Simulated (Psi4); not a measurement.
# CH2GeN (SMILES N#[C][GeH2]): UTPSS/def2-SVPD

Aim: the energy change on altering one bond length of CH2GeN at UTPSS/def2-SVPD, from 2 runs. 

The calculation is run with Psi4 1.11.

## 1. Starting point

The species is CH2GeN (5 atoms), meant as a doublet with charge 0. SMILES: `N#[C][GeH2]`. The coordinates come from a PBE0-D4/def2-TZVP relaxation.

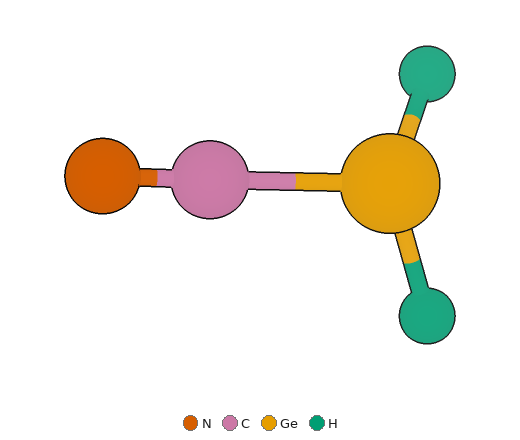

The structure, seen from a chosen angle (nitrogen orange, carbon pink, germanium amber, hydrogen teal).

## 2. Energy and forces at UTPSS/def2-SVPD

Contents of ch2gen.json:

```json
{
 "schema_name": "qcschema_input",
 "schema_version": 1,
 "molecule": {
  "schema_name": "qcschema_molecule",
  "schema_version": 2,
  "symbols": ["N", "C", "Ge", "H", "H"],
  "geometry": [3.00598735, -1.9450951, 2.44379382, 1.58434638, -1.01270423, 1.07789978, -0.59696448, 0.45617989, -1.3985863, -3.13486667, -0.94108361, -1.31506041, -0.76401627, 3.30399716, -0.88609258],
  "molecular_charge": 0,
  "molecular_multiplicity": 2,
  "fix_symmetry": "c1",
  "fix_com": true,
  "fix_orientation": true
 },
 "driver": "gradient",
 "model": {
  "method": "tpss",
  "basis": "def2-SVPD"
 },
 "keywords": {
  "reference": "uks",
  "puream": true,
  "e_convergence": 1e-09,
  "d_convergence": 1e-08,
  "scf_type": "pk",
  "dft_radial_points": 99,
  "dft_spherical_points": 590,
  "maxiter": 100,
  "scf_properties": ["WIBERG_LOWDIN_INDICES", "MAYER_INDICES", "DIPOLE"]
 }
}
```

Command:

```console
$ psi4 --qcschema ch2gen.json -n 1 --memory 2200MB
```

stdout:

```text
Psi4 1.11 release

gradient() will perform analytic gradient computation.

   => Loading Basis Set <=

    Name: DEF2-SVPD
    Role: ORBITAL
    Keyword: BASIS

         ---------------------------------------------------------
                                   SCF
                              UKS Reference
                        1 Threads,   2098 MiB Core
         ---------------------------------------------------------

  ==> Geometry <==

    Molecular point group: c1
    Full point group: C1

    Geometry (in Bohr), charge = 0, multiplicity = 2:

       Center              X                  Y                   Z               Mass
    ------------   -----------------  -----------------  -----------------  -----------------
         N            3.005987350000    -1.945095100000     2.443793820000    14.003074004430
         C            1.584346380000    -1.012704230000     1.077899780000    12.000000000000
         GE          -0.596964480000     0.456179890000    -1.398586300000    73.921177761000
         H           -3.134866670000    -0.941083610000    -1.315060410000     1.007825032230
         H           -0.764016270000     3.303997160000    -0.886092580000     1.007825032230

  Running in c1 symmetry.

  Rotational constants: A =      1.44589  B =      0.12013  C =      0.11605 [cm^-1]
  Rotational constants: A =  43346.77321  B =   3601.50439  C =   3478.97061 [MHz]
  Nuclear repulsion =  137.584871333245644

  Charge       = 0
  Multiplicity = 2
  Electrons    = 47
  Nalpha       = 24
  Nbeta        = 23

  ==> Algorithm <==

  SCF Algorithm Type is PK.
  DIIS enabled.
  MOM disabled.
  Fractional occupation disabled.
  Guess Type is SAD.
  Energy threshold   = 1.00e-09
  Density threshold  = 1.00e-08
  Integral threshold = 1.00e-12

  ==> Primary Basis <==

  Basis Set: DEF2-SVPD
    Blend: DEF2-SVPD
    Number of shells: 38
    Number of basis functions: 94
    Number of Cartesian functions: 102
    Spherical Harmonics?: true
    Max angular momentum: 2

  ==> DFT Potential <==

   => LibXC <=

    Version 7.1.2

   => Composite Functional: TPSS <=

    TPSS Meta-GGA XC Functional

    Deriv               =              1
    GGA                 =           TRUE
    Meta                =           TRUE

    Exchange Hybrid     =          FALSE
    MP2 Hybrid          =          FALSE

   => Exchange Functionals <=

    1.0000   XC_MGGA_X_TPSS

   => Correlation Functionals <=

    1.0000   XC_MGGA_C_TPSS

   => LibXC Density Thresholds  <==

    XC_MGGA_C_TPSS:  1.00E-15
    XC_MGGA_X_TPSS:  1.00E-15

   => Molecular Quadrature <=

    Radial Scheme          =       TREUTLER
    Pruning Scheme         =           NONE
    Nuclear Scheme         =       TREUTLER

    Blocking Scheme        =         OCTREE
    BS radius alpha        =              1
    Pruning alpha          =              1
    Radial Points          =             99
    Spherical Points       =            590
    Total Points           =         281514
    Total Blocks           =           2108
    Max Points             =            256
    Max Functions          =             93
    Weights Tolerance      =       1.00E-15

  ==> Integral Setup <==

  Using in-core PK algorithm.
   Calculation information:
      Number of atoms:                   5
      Number of AO shells:              38
      Number of primitives:             72
      Number of atomic orbitals:       102
      Number of basis functions:        94

      Integral cutoff                 1.00e-12
      Number of threads:                 1

  Performing in-core PK
  Using 19940690 doubles for integral storage.
  We computed 261733 shell quartets total.
  Whereas there are 274911 unique shell quartets.

  ==> DiskJK: Disk-Based J/K Matrices <==

    J tasked:                  Yes
    K tasked:                   No
    wK tasked:                  No
    Memory [MiB]:              595
    Schwarz Cutoff:          1E-12

  Cached 50.0% of DFT collocation blocks in 0.785 [GiB].

  Minimum eigenvalue in the overlap matrix is 3.6378227181E-04.
  Reciprocal condition number of the overlap matrix is 5.7284997404E-05.
    Using symmetric orthogonalization.

  ==> Pre-Iterations <==

  SCF Guess: Superposition of Atomic Densities via on-the-fly atomic UHF (no occupation information).

   -------------------------
    Irrep   Nso     Nmo
   -------------------------
     A         94      94
   -------------------------
    Total      94      94
   -------------------------

  ==> Iterations <==

                        Total Energy        Delta E     RMS |[F,P]|

   @UKS iter SAD: -2167.28795034888299   -2.16729e+03   0.00000e+00
   @UKS iter   1: -2169.18079324939708   -1.89284e+00   2.66160e-02 ADIIS/DIIS
   @UKS iter   2: -2163.55940067546226    5.62139e+00   7.02636e-02 ADIIS/DIIS
   @UKS iter   3: -2170.47190634811750   -6.91251e+00   1.00070e-02 ADIIS/DIIS
   @UKS iter   4: -2170.56272019883454   -9.08139e-02   4.91290e-03 ADIIS/DIIS
   @UKS iter   5: -2170.65864384592714   -9.59236e-02   1.30394e-03 ADIIS/DIIS
   @UKS iter   6: -2170.66456254904006   -5.91870e-03   3.96958e-04 ADIIS/DIIS
   @UKS iter   7: -2170.66529470804835   -7.32159e-04   2.89646e-05 DIIS
   @UKS iter   8: -2170.66530081703922   -6.10899e-06   7.61572e-06 DIIS
   @UKS iter   9: -2170.66530154023576   -7.23197e-07   3.49408e-06 DIIS
   @UKS iter  10: -2170.66530174032596   -2.00090e-07   1.60325e-06 DIIS
   @UKS iter  11: -2170.66530178242692   -4.21010e-08   3.92617e-07 DIIS
   @UKS iter  12: -2170.66530178530911   -2.88219e-09   1.59840e-07 DIIS
   @UKS iter  13: -2170.66530178556559   -2.56478e-10   4.47515e-08 DIIS
   @UKS iter  14: -2170.66530178558241   -1.68257e-11   8.74896e-09 DIIS
  Energy and wave function converged.

  ==> Post-Iterations <==

   Electrons on quadrature grid:
      Nalpha   =   23.9999999507 ; deviation = -4.928e-08
      Nbeta    =   22.9999999928 ; deviation = -7.192e-09
      Ntotal   =   46.9999999435 ; deviation = -5.647e-08

   @Spin Contamination Metric:   2.702332729E-03
   @S^2 Expected:                7.500000000E-01
   @S^2 Observed:                7.527023327E-01
   @S   Expected:                5.000000000E-01
   @S   Observed:                5.000000000E-01

    Orbital Energies [Eh]
    ---------------------

    Alpha Occupied:

       1A   -397.724083     2A    -49.325099     3A    -43.876885
       4A    -43.875719     5A    -43.874845     6A    -14.126063
       7A    -10.032635     8A     -6.076335     9A     -4.268453
      10A     -4.265914    11A     -4.263088    12A     -1.143370
      13A     -1.142437    14A     -1.140362    15A     -1.138690
      16A     -1.138321    17A     -0.840706    18A     -0.575909
      19A     -0.417329    20A     -0.367958    21A     -0.333185
      22A     -0.320221    23A     -0.315908    24A     -0.227625

    Alpha Virtual:

      25A     -0.045979    26A     -0.039365    27A     -0.018249
      28A     -0.001091    29A      0.034035    30A      0.035601
      31A      0.075656    32A      0.103070    33A      0.112058
      34A      0.117229    35A      0.130757    36A      0.160451
      37A      0.174127    38A      0.190660    39A      0.215707
      40A      0.240278    41A      0.244379    42A      0.252671
[... 15 lines of this table left out ...]
      88A      2.480139    89A      2.528890    90A      2.639752
      91A      2.747819    92A      2.877534    93A      2.887073
      94A      3.453863

    Beta Occupied:

       1A   -397.722912     2A    -49.325014     3A    -43.875756
       4A    -43.875304     5A    -43.874560     6A    -14.123735
       7A    -10.033069     8A     -6.075018     9A     -4.265786
      10A     -4.264525    11A     -4.262373    12A     -1.140122
      13A     -1.137683    14A     -1.137645    15A     -1.135752
      16A     -1.135367    17A     -0.837173    18A     -0.560525
      19A     -0.409578    20A     -0.359587    21A     -0.324597
      22A     -0.316829    23A     -0.313229

    Beta Virtual:

      24A     -0.170082    25A     -0.039974    26A     -0.026627
      27A     -0.006699    28A      0.007585    29A      0.045257
      30A      0.054034    31A      0.081377    32A      0.107240
      33A      0.119684    34A      0.122949    35A      0.138939
      36A      0.174337    37A      0.184704    38A      0.201928
      39A      0.217535    40A      0.246207    41A      0.249111
[... 16 lines of this table left out ...]
      90A      2.650703    91A      2.754226    92A      2.884728
      93A      2.890585    94A      3.458085

    Final Occupation by Irrep:
              A
    DOCC [    23 ]
    SOCC [     1 ]
    NA   [    24 ]
    NB   [    23 ]

  @UKS Final Energy: -2170.66530178558241

   => Energetics <=

    Nuclear Repulsion Energy =            137.5848713332456441
    One-Electron Energy =               -3292.7702024765521855
    Two-Electron Energy =                1076.4981672669587169
    DFT Exchange-Correlation Energy =     -91.9781379092348601
    Empirical Dispersion Energy =           0.0000000000000000
    VV10 Nonlocal Energy =                  0.0000000000000000
    Total Energy =                      -2170.6653017855824146

  UHF NO Occupations:
  HONO-2 :   22  A 1.9997579
  HONO-1 :   23  A 1.9992596
  HONO-0 :   24  A 1.0000000
  LUNO+0 :   25  A 0.0007404
  LUNO+1 :   26  A 0.0002421
  LUNO+2 :   27  A 0.0001653
  LUNO+3 :   28  A 0.0001485

Computation Completed

Properties will be evaluated at   0.000000,   0.000000,   0.000000 [a0]

Properties computed using the SCF density matrix

 Multipole Moments:

 ------------------------------------------------------------------------------------
     Multipole            Electronic (a.u.)      Nuclear  (a.u.)        Total (a.u.)
 ------------------------------------------------------------------------------------

 L = 1.  Multiply by 2.5417464519 to convert [e a0] to [Debye]
 Dipole X            :         -8.4644738            7.5462434           -0.9182304
 Dipole Y            :          3.3390718           -2.7312211            0.6078508
 Dipole Z            :         22.4438799          -23.3819592           -0.9380793
 Magnitude           :                                                    1.4465899

 ------------------------------------------------------------------------------------

  Mayer Bond Indices:

  Total Bond Index:
  Irrep: 1 Size: 5 x 5

                 1                   2                   3                   4                   5

    1     0.00000000000000     2.57147232650748     0.19565069862352     0.01214020991190     0.01213962608276
    2     2.57147232650748     0.00000000000000     0.86374947399611     0.01479734248458     0.01479946551602
    3     0.19565069862352     0.86374947399611     0.00000000000000     0.90930615474465     0.90931006370708
    4     0.01214020991190     0.01479734248458     0.90930615474465     0.00000000000000     0.02134509756880
    5     0.01213962608276     0.01479946551602     0.90931006370708     0.02134509756880     0.00000000000000

  Alpha Contribution:
  Irrep: 1 Size: 5 x 5

                 1                   2                   3                   4                   5

    1     0.00000000000000     1.28395021027022     0.08753768898360     0.00803871359191     0.00803854794918
    2     1.28395021027022     0.00000000000000     0.45878311627569     0.00672293747381     0.00672381880917
    3     0.08753768898360     0.45878311627569     0.00000000000000     0.45729421833154     0.45729688236696
    4     0.00803871359191     0.00672293747381     0.45729421833154     0.00000000000000     0.00652476408502
    5     0.00803854794918     0.00672381880917     0.45729688236696     0.00652476408502     0.00000000000000

  Beta Contribution:
  Irrep: 1 Size: 5 x 5

                 1                   2                   3                   4                   5

    1     0.00000000000000     1.28752211623726     0.10811300963992     0.00410149631998     0.00410107813358
    2     1.28752211623726     0.00000000000000     0.40496635772042     0.00807440501077     0.00807564670684
    3     0.10811300963992     0.40496635772042     0.00000000000000     0.45201193641310     0.45201318134012
    4     0.00410149631998     0.00807440501077     0.45201193641310     0.00000000000000     0.01482033348378
    5     0.00410107813358     0.00807564670684     0.45201318134012     0.01482033348378     0.00000000000000

  Atomic Valences:

 #  #
 Irrep: 1
      1:    2.791402861125659
      2:    3.464818608504191
      3:    2.878016391071364
      4:    0.957588804709925
      5:    0.957594252874666

  Wiberg Bond Indices using Orthogonal Lowdin Orbitals:

  Total Bond Index:
  Irrep: 1 Size: 5 x 5

                 1                   2                   3                   4                   5

    1     0.00000000000000     3.42433722326814     0.35945962191867     0.02438585138039     0.02438319206503
    2     3.42433722326814     0.00000000000000     1.32284265878746     0.17052909064685     0.17050108229985
    3     0.35945962191867     1.32284265878746     0.00000000000000     1.05973607514139     1.05973847274080
    4     0.02438585138039     0.17052909064685     1.05973607514139     0.00000000000000     0.12779023178292
    5     0.02438319206503     0.17050108229985     1.05973847274080     0.12779023178292     0.00000000000000

  Alpha Contribution:
  Irrep: 1 Size: 5 x 5

                 1                   2                   3                   4                   5

    1     0.00000000000000     1.72106483580605     0.17436106814518     0.01239627415657     0.01239526968038
    2     1.72106483580605     0.00000000000000     0.73543801696303     0.09335344106004     0.09333949118600
    3     0.17436106814518     0.73543801696303     0.00000000000000     0.57969699825721     0.57969941775565
    4     0.01239627415657     0.09335344106004     0.57969699825721     0.00000000000000     0.06655841812328
    5     0.01239526968038     0.09333949118600     0.57969941775565     0.06655841812328     0.00000000000000

  Beta Contribution:
  Irrep: 1 Size: 5 x 5

                 1                   2                   3                   4                   5

    1     0.00000000000000     1.70327238746209     0.18509855377349     0.01198957722381     0.01198792238464
    2     1.70327238746209     0.00000000000000     0.58740464182443     0.07717564958680     0.07716159111385
    3     0.18509855377349     0.58740464182443     0.00000000000000     0.48003907688418     0.48003905498515
    4     0.01198957722381     0.07717564958680     0.48003907688418     0.00000000000000     0.06123181365964
    5     0.01198792238464     0.07716159111385     0.48003905498515     0.06123181365964     0.00000000000000

  Atomic Valences:

 #  #
 Irrep: 1
      1:    3.832565888632228
      2:    5.088210055002304
      3:    3.801776828588326
      4:    1.382441248951550
      5:    1.382412978888594

	total time  =         35 seconds =       0.58 minutes

         ------------------------------------------------------------
                                   SCF GRAD
         ------------------------------------------------------------

  ==> Geometry <==

    Molecular point group: c1
    Full point group: C1

    Geometry (in Bohr), charge = 0, multiplicity = 2:

       Center              X                  Y                   Z               Mass
    ------------   -----------------  -----------------  -----------------  -----------------
         N            3.005987350000    -1.945095100000     2.443793820000    14.003074004430
         C            1.584346380000    -1.012704230000     1.077899780000    12.000000000000
         GE          -0.596964480000     0.456179890000    -1.398586300000    73.921177761000
         H           -3.134866670000    -0.941083610000    -1.315060410000     1.007825032230
         H           -0.764016270000     3.303997160000    -0.886092580000     1.007825032230

  Nuclear repulsion =  137.584871333245644

  ==> Basis Set <==

  Basis Set: DEF2-SVPD
    Blend: DEF2-SVPD
    Number of shells: 38
    Number of basis functions: 94
    Number of Cartesian functions: 102
    Spherical Harmonics?: true
    Max angular momentum: 2

  ==> DirectJKGrad: Integral-Direct SCF Gradients <==

    Gradient:                    1
    J tasked:                  Yes
    K tasked:                   No
    wK tasked:                  No
    Integrals threads:           1
    Schwarz Cutoff:          1E-12

  ==> DFT Potential <==

   => LibXC <=

    Version 7.1.2

   => Composite Functional: TPSS <=

    TPSS Meta-GGA XC Functional

    Deriv               =              1
    GGA                 =           TRUE
    Meta                =           TRUE

    Exchange Hybrid     =          FALSE
    MP2 Hybrid          =          FALSE

   => Exchange Functionals <=

    1.0000   XC_MGGA_X_TPSS

   => Correlation Functionals <=

    1.0000   XC_MGGA_C_TPSS

   => LibXC Density Thresholds  <==

    XC_MGGA_C_TPSS:  1.00E-15
    XC_MGGA_X_TPSS:  1.00E-15

   => Molecular Quadrature <=

    Radial Scheme          =       TREUTLER
    Pruning Scheme         =           NONE
    Nuclear Scheme         =       TREUTLER

    Blocking Scheme        =         OCTREE
    BS radius alpha        =              1
    Pruning alpha          =              1
    Radial Points          =             99
    Spherical Points       =            590
    Total Points           =         281514
    Total Blocks           =           2108
    Max Points             =            256
    Max Functions          =             93
    Weights Tolerance      =       1.00E-15

  -Total Gradient:
     Atom            X                  Y                   Z
    ------   -----------------  -----------------  -----------------
       1       -0.028037037457     0.018360361017    -0.026667223916
       2        0.025693427369    -0.016738932226     0.023538808988
       3       -0.000079946602    -0.000380237804     0.004148084714
       4        0.001906165356     0.000617161955    -0.000380987749
       5        0.000513892224    -0.001856835385    -0.000634301801

	total time  =          5 seconds =       0.08 minutes

    Psi4 run time: 0:00:40.14
```

The result, in JSON:

```text
{
 "driver": "gradient",
 "model": {
  "method": "tpss",
  "basis": "def2-SVPD"
 },
 "success": true,
 "return_result": [-0.028037037457126823, 0.01836036101730032, -0.026667223916247984, 0.02569342736872815, -0.016738932226055936, 0.02353880898815902, -7.994660175096938e-05, -0.0003802378040073575, 0.004148084714295869, 0.0019061653562705005, 0.0006171619546993939, -0.0003809877494039323, 0.0005138922243882738, -0.001856835385258604, -0.0006343018012840984],
 "properties": {
  "calcinfo_nbasis": 94,
  "calcinfo_nmo": 94,
  "calcinfo_nalpha": 24,
  "calcinfo_nbeta": 23,
  "calcinfo_natom": 5,
  "nuclear_repulsion_energy": 137.58487133324564,
  "return_energy": -2170.6653017855824,
  "return_gradient": [-0.028037037457126823, 0.01836036101730032, -0.026667223916247984, 0.02569342736872815, -0.016738932226055936, 0.02353880898815902, -7.994660175096938e-05, -0.0003802378040073575, 0.004148084714295869, 0.0019061653562705005, 0.0006171619546993939, -0.0003809877494039323, 0.0005138922243882738, -0.001856835385258604, -0.0006343018012840984],
  "scf_one_electron_energy": -3292.770202476552,
  "scf_two_electron_energy": 1076.4981672669587,
  "scf_xc_energy": -91.97813790923486,
  "scf_dipole_moment": [-0.9182304160407098, 0.6078507798257453, -0.9380792924173527],
  "scf_total_energy": -2170.6653017855824,
  "scf_total_gradient": [-0.028037037457126823, 0.01836036101730032, -0.026667223916247984, 0.02569342736872815, -0.016738932226055936, 0.02353880898815902, -7.994660175096938e-05, -0.0003802378040073575, 0.004148084714295869, 0.0019061653562705005, 0.0006171619546993939, -0.0003809877494039323, 0.0005138922243882738, -0.001856835385258604, -0.0006343018012840984],
  "scf_iterations": 14
 }
}
```

Wall time 41 s (1 thread of Intel Xeon 6975P-C (Granite Rapids), shared host); peak memory 1.2 GiB.

[end of part 1 of 2]
